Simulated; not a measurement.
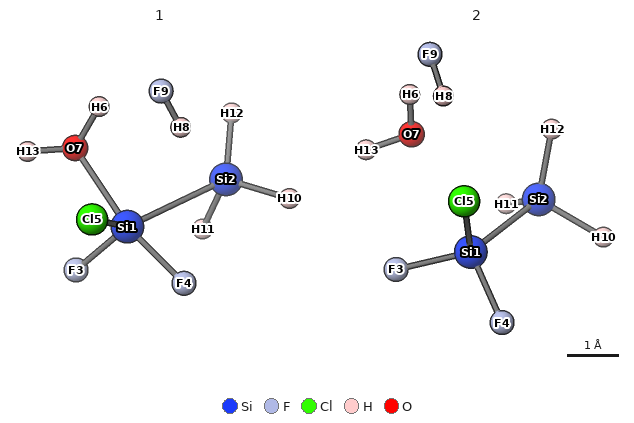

Two geometries of Si2H6OClF3 (started from a transition state, displaced along its imaginary mode), drawn at one scale. One is the start of a relaxation, the other its converged end. A ball-and-stick model, seen at a tilt.

Computed with an electronic-structure code, RKS PBE0-D4/def2-TZVP. Settings: force threshold 0.005 eV/Å; at most 200 steps.

> Which of the two is the end point?

Structure 2 is the relaxed one. The atom that moves furthest after the best rigid fit is H8 (1.79 Å). Largest moves by element: H 1.79 Å, F 1.37 Å, Cl 1.15 Å, Si 0.73 Å, O 0.73 Å. Among the contacts that change: Si2–H8 2.010 → 4.097 Å, Si1–O7 1.948 → 2.877 Å, Si1–Si2 2.501 → 2.329 Å, H6–O7 1.081 → 0.966 Å. Bonds break, among them: Si1–O7 (1.95 → 2.88 Å). Among the angles between lasting bonds that change: Si2–Si1–F4 77.9° → 110.5°, Si1–Si2–H11 80.3° → 109.5°, Si2–Si1–Cl5 134.8° → 114.4°. Over 29 accepted moves (30 points after the start) the energy falls by 1.949 eV. Largest force component: 6.8 eV/Å at the start, 0.0033 eV/Å at the end. The line search rejected the trial step at point 17 of the run.

Timing: the PBE0-D4/def2-TZVP run behind this (13 atoms in its input) took 64 s of wall time on one NVIDIA H100 GPU, with 4 threads of AMD EPYC 7R13. Launch command: `dft run in.yaml --threads 4 --pin off --events-out ev --progress --plain --max-ram 66560MiB --backend cuda --devices 0, --max-vram 37GiB`. The host and GPU were shared, and the program was a development build.
